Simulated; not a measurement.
# Single-point calculation, with input and output: La5N

The run: single-point calculation of La5N (12 atoms in the cell). Method and program: DFT PBE, scalar-relativistic, plane waves, PAW, no spin polarisation.

The structure was made by a generator, so it may or may not be a known phase.

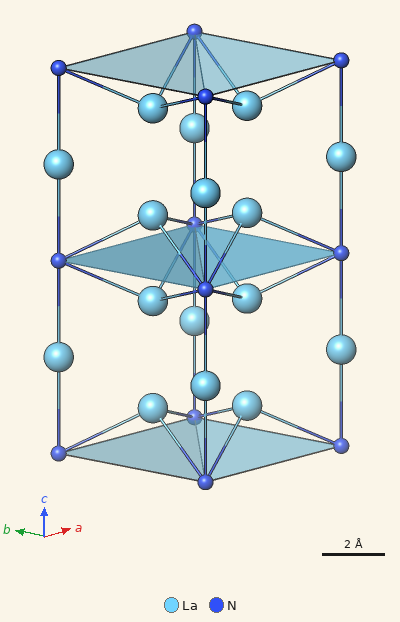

Fig. 1: The input geometry (polyhedral view of the cell of the calculation, seen at an oblique angle; polyhedra are completed across the faces of the cell).

## Input file
```yaml
crystal:
  lattice:
    - [5.2857932692, 0.0, 0.0]
    - [-2.6428966346, 4.5776312503, 0.0]
    - [0.0, 0.0, 13.5839230887]
  atoms:
    - { symbol: La, position: [0.3333333333, 0.6666666667, 0.3889268958] }
    - { symbol: La, position: [0.3333333333, 0.6666666667, 0.8889268958] }
    - { symbol: La, position: [0.3333333333, 0.6666666667, 0.1110731042] }
    - { symbol: La, position: [0.3333333333, 0.6666666667, 0.6110731042] }
    - { symbol: La, position: [0.6666666667, 0.3333333333, 0.1110731042] }
    - { symbol: La, position: [0.6666666667, 0.3333333333, 0.6110731042] }
    - { symbol: La, position: [0.6666666667, 0.3333333333, 0.3889268958] }
    - { symbol: La, position: [0.6666666667, 0.3333333333, 0.8889268958] }
    - { symbol: La, position: [0.0, 0.0, 0.25] }
    - { symbol: La, position: [0.0, 0.0, 0.75] }
    - { symbol: "N", position: [0.0, 1.0, 0.0] }
    - { symbol: "N", position: [0.0, 1.0, 0.5] }
basis:
  ecutwfc: 420
kpoints:
  mp_grid: { grid: [6, 6, 2] }
hamiltonian:
  xc: pbe
scf:
  occupations: { method: gaussian, width: 0.2 }
  lower_state_search: "off"
output:
  forces: true
  stress: true
  eigenvalues: true
```

Run on 1 thread of Arm Neoverse V1, 24 GiB of memory available, shared host.

Command:
```bash
dft run input.yaml --threads 1 --pin off --max-ram 2560MiB --backend cpu --events-out ev --progress --plain --runs-dir out
```

## What the program printed
```
Engine: dft, aarch64-unknown-linux-gnu
Pseudopotentials: kind: paw
Pseudopotential: La, paw, valence charge 11, recommended cutoff 420 eV (normal), La.paw
Pseudopotential: N, paw, valence charge 5, recommended cutoff 420 eV (normal), N.paw
Functional definition: PBE
  parameter kappa = 0.804
  parameter beta = 0.06672455060314922
  exchange = pbe_x(kappa = kappa, mu = beta*pi^2/3)
  correlation = pbe_c(beta = beta)
Crystal: 12 atoms, lattice volume = 328.682 Å³
Basis set: ecut = 420 eV, 6459 PW (Γ), exchange–correlation on 72×72×192 points (8 copies of the dense FFT grid, shifted against one another)
Bands: 72, of which v1, the nominal top of the filled ones, is band 60 counted from 1 (59 counted from 0)
Symmetry: 48 space group operations
Space group: P6/mmm (ITA 191), of the structure as read, at distance tolerance 6.9e-5 Å
k-points: 14 of 72
Non-local potential: La, projectors of the file, l = 0: 3, l = 1: 2, l = 2: 2, l = 3: 3
Non-local potential: N, projectors of the file, l = 0: 2, l = 1: 2, l = 2: 1
PAW form: soft (Blöchl's): semilocal exchange-correlation on the pseudo side does not see the compensation charge
PAW one-centre angular grid: La, 590 points (default); XC on 64 Gauss nodes
PAW one-centre angular grid: N, 110 points (default); XC on 64 Gauss nodes
Initial density: superposition of atomic densities (neutral atoms: chi_scale 0, normalization atom), corrected by the library's trained network
Initial wavefunctions: pseudopotential atomic-orbital guess
Functional: x = pbe(κ = 0.804, μ = 0.2195149727645171), c = pbe(β = 0.06672455060314922)
SCF iter   1: F=—  HF=-63261.396124 eV  |F-HF|=—  |Δ(HF+E_count)|=         —  Δρ=6.99e-3  dr2=2.59e-1  ethr=1.77e-3  ⟨swp⟩=4.4  Hψ=4677  notcnv=0
preconditioner: auto → Kerker (q_TF=auto, 2.307 Å⁻¹)  [metal: Δε(μ)=0.023 eV  Ē_g=11.450 eV  σ=0.200 eV  W_gap=0.07  n_scr=62 (ndim 8)  ℏωp=20.5 eV  f_vac=0.000  D(μ)=13.50/eV (n_scr^D=106)]
SCF iter   2: F=—  HF=-63261.378112 eV  |F-HF|=—  |Δ(HF+E_count)|=   1.80e-2  Δρ=3.09e-3  dr2=3.70e-2  ethr=2.16e-4  ⟨swp⟩=2.6  Hψ=1473  notcnv=0  defer=5
SCF iter   3: F=—  HF=-63261.378874 eV  |F-HF|=—  |Δ(HF+E_count)|=   7.62e-4  Δρ=1.14e-3  dr2=4.11e-3  ethr=3.08e-5  ⟨swp⟩=2.0  Hψ=1847  notcnv=0  defer=5
SCF iter   4: F=—  HF=-63261.379256 eV  |F-HF|=—  |Δ(HF+E_count)|=   3.81e-4  Δρ=2.22e-4  dr2=2.19e-4  ethr=3.42e-6  ⟨swp⟩=2.1  Hψ=1353  notcnv=0  defer=5
SCF iter   5: F=—  HF=-63261.379272 eV  |F-HF|=—  |Δ(HF+E_count)|=   1.69e-5  Δρ=6.26e-5  dr2=2.28e-5  ethr=1.83e-7  ⟨swp⟩=2.1  Hψ=1358  notcnv=0  defer=5
SCF iter   6: F=—  HF=-63261.379460 eV  |F-HF|=—  |Δ(HF+E_count)|=   1.88e-4  Δρ=1.33e-5  dr2=8.19e-7  ethr=1.90e-8  ⟨swp⟩=2.1  Hψ=1371  notcnv=0  defer=5
SCF iter   7: F=-63261.379460 eV  HF=-63261.379460 eV  |F-HF|=5.15e-9  |Δ(HF+E_count)|=   7.97e-8  Δρ=3.05e-6  dr2=2.80e-8  ethr=8.33e-11  ⟨swp⟩=12.0  Hψ=5429  notcnv=0
SCF 1 converged in 7 iterations: F = -63261.379460 eV  dr2 = 2.80e-8
  greatest PAW one-centre occupation: 0.972 electrons in one spin orbital (limit 2), on the La atom at site 9 (counted from 0), in its partial waves of l = 0
```

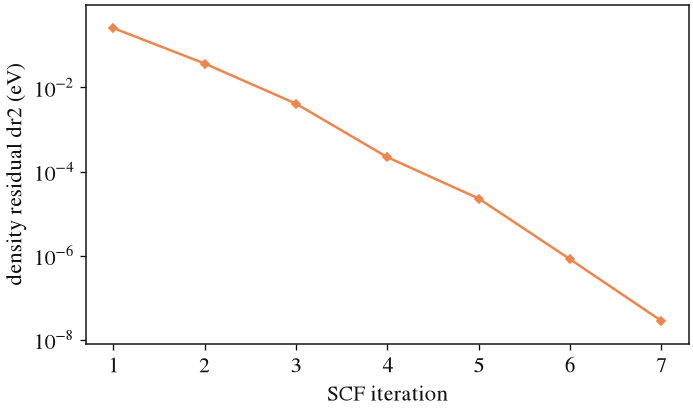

Fig. 2: Convergence of the self-consistent field: density residual dr2 against the SCF iteration. The residual falls at every step.

```
SCF converged after 7 iterations
Free energy (F): -63261.379460 eV
Harris-Foulkes:  -63261.379460 eV  (|F-HF|=5.15e-9)
Internal energy: -63261.105895 eV  (E = F + TS)
E sigma→0 (E₀):  -63261.242678 eV
Entropy (-TS):   -0.273565 eV (-22.797 meV/atom)
Fermi energy:    12.941661 eV
--- Per-component energies (eV) ---
  E_band       = -177.713916
  E_kinetic    = 2207.744664
  E_local      = -3170.272874  (includes V_loc(G=0)·N_el)
  E_nonlocal   = 1049.297617
  E_hartree    = 1021.469851
  E_xc         = -1521.542593
  E_vxc        = -1640.494754  (∫ρ·V_xc dr)
  E_paw        = -54417.164233  (= ΣΔE_a)
  E_vpaw       = -666.924811  (= ΣTr[D̂ρ^β])
  E_aug_tail   = 0.000157  (compensation charges beyond the density's cutoff)
  E_ewald      = -8430.638483
  E_smearing   = -0.273565  (= −TS)
  E_closure    = -0.000000  (closes the sum)
  Σ components = -63261.379460   (vs F -63261.379460, Δ=0.00e0)
--- Forces (eV/Å), atoms counted from 1 ---
  atom   1  La    -0.00000000     0.00000000     0.03010895
  atom   2  La    -0.00000000     0.00000000     0.03010895
  atom   3  La     0.00000000     0.00000000    -0.03010895
  atom   4  La    -0.00000000     0.00000000    -0.03010895
  atom   5  La    -0.00000000    -0.00000000    -0.03010895
  atom   6  La    -0.00000000    -0.00000000    -0.03010895
  atom   7  La    -0.00000000    -0.00000000     0.03010895
  atom   8  La    -0.00000000    -0.00000000     0.03010895
  atom   9  La     0.00000000     0.00000000     0.00000000
  atom  10  La     0.00000000     0.00000000     0.00000000
  atom  11  N      0.00000000     0.00000000     0.00000000
  atom  12  N      0.00000000     0.00000000     0.00000000
  max |Σ_I F_I| component: 5.37e-16 eV/Å
--- Stress (GPa, compression-positive) ---
        0.024105      -0.000000      -0.000000
        0.000000       0.024105      -0.000000
       -0.000000      -0.000000      -0.169660
  P = ⅓ Tr σ = -0.0405 GPa (-0.405 kbar)
--- Band table (eV; the first three rows and the last of 14) ---
  k-point 0: bands = ["-20.2026", "-20.1422", "-19.9248", "-19.8375", "-19.4255", "-19.4014", "-19.3602", "-19.3338", "-19.0678", "-19.0385", "-4.8998", "-4.7777", "-4.7777", "-4.7262", "-4.7262", "-4.6335", "-4.4930", "-4.4930", "-4.4360", "-4.4360", "-4.0499", "-3.7841", "-3.5469", "-3.5469", "-3.5072", "-3.5072", "-3.3809", "-3.2089", "-3.1265", "-2.6218", "-2.6218", "-2.5312", "-2.3821", "-2.3726", "-2.3726", "-2.3540", "-2.3540", "-2.1434", "-2.1434", "-2.0252", "0.7161", "0.7792", "10.2087", "10.5605", "10.7230", "10.7230", "10.8353", "10.8353", "10.8754", "10.8754", "10.9486", "11.8739", "11.8739", "11.9799", "11.9967", "12.0186", "12.0186", "12.7428", "12.8850", "12.8850", "12.9628", "12.9628", "13.7282", "13.9244", "14.0762", "14.0985", "14.0985", "14.1513", "14.2109", "14.2109", "14.2848", "14.3546"]
  k-point 1: bands = ["-20.1764", "-20.1764", "-19.8778", "-19.8778", "-19.4128", "-19.4128", "-19.3477", "-19.3477", "-19.0525", "-19.0525", "-4.7775", "-4.7775", "-4.7544", "-4.7544", "-4.7544", "-4.7544", "-4.4620", "-4.4620", "-4.4620", "-4.4620", "-3.9300", "-3.9300", "-3.5278", "-3.5278", "-3.5278", "-3.5278", "-3.3517", "-3.3517", "-2.7625", "-2.7625", "-2.5400", "-2.5400", "-2.5400", "-2.5400", "-2.2051", "-2.2051", "-2.2051", "-2.2051", "-2.1910", "-2.1910", "0.7479", "0.7479", "10.4865", "10.4865", "10.8554", "10.8554", "10.8554", "10.8554", "11.0441", "11.0441", "11.0441", "11.0441", "11.1692", "11.1692", "12.4244", "12.4244", "12.9199", "12.9199", "12.9199", "12.9199", "13.1966", "13.1966", "13.1966", "13.1966", "13.9545", "13.9545", "14.2096", "14.2096", "14.2925", "14.2925", "14.2925", "14.2925"]
  k-point 2: bands = ["-20.1541", "-20.0983", "-19.8753", "-19.7941", "-19.4315", "-19.4120", "-19.4083", "-19.3860", "-19.1196", "-19.0901", "-4.8947", "-4.8746", "-4.7822", "-4.7111", "-4.6404", "-4.6012", "-4.5773", "-4.4888", "-4.4536", "-4.3488", "-4.1071", "-3.8344", "-3.4886", "-3.4260", "-3.4060", "-3.3807", "-3.3656", "-3.3281", "-2.9593", "-2.5877", "-2.5716", "-2.5699", "-2.5326", "-2.4337", "-2.3474", "-2.3402", "-2.3196", "-2.2895", "-2.1334", "-2.0659", "0.7479", "0.7971", "10.2952", "10.4098", "10.4526", "10.5428", "10.7417", "10.8922", "11.0729", "11.2534", "11.2912", "11.8643", "11.8971", "11.9160", "12.0283", "12.2010", "12.3928", "12.5304", "12.7688", "13.0448", "13.0783", "13.2529", "13.3754", "13.5235", "13.6057", "13.7051", "13.9497", "14.1348", "14.2388", "14.2766", "14.2799", "14.3529"]
  k-point 13: bands = ["-19.7718", "-19.7718", "-19.7718", "-19.7718", "-19.4716", "-19.4716", "-19.4716", "-19.4716", "-19.4591", "-19.4591", "-5.1350", "-5.1350", "-4.8131", "-4.8131", "-4.4522", "-4.4522", "-4.4522", "-4.4522", "-3.8773", "-3.8773", "-3.8773", "-3.8773", "-3.5173", "-3.5173", "-3.5173", "-3.5173", "-3.0993", "-3.0993", "-2.9905", "-2.9905", "-2.9905", "-2.9905", "-2.4302", "-2.4302", "-2.4302", "-2.4302", "-2.1427", "-2.1427", "-1.9237", "-1.9237", "0.7622", "0.7622", "10.5013", "10.5013", "10.8785", "10.8785", "10.8938", "10.8938", "10.8938", "10.8938", "11.9472", "11.9472", "12.3046", "12.3046", "12.3046", "12.3046", "12.8162", "12.8162", "12.8162", "12.8162", "12.9137", "12.9137", "13.2181", "13.2181", "13.2181", "13.2181", "13.5233", "13.5233", "13.5233", "13.5233", "13.6025", "13.6025"]
```

## Summary

| quantity | value |
| --- | --- |
| outcome | converged |
| space group (tolerance 0.01 Å) | P6/mmm (191) |
| electrons treated | 120 |
| free energy | −63261.3795 eV |
| Fermi energy | 12.942 eV |
| gap on the k-point mesh | none (metallic) |
| pressure | −0.04 GPa |
| largest force (length of the vector) | 0.030 eV/Å |
| wall time | 20 s |
| peak memory | 0.66 GiB |
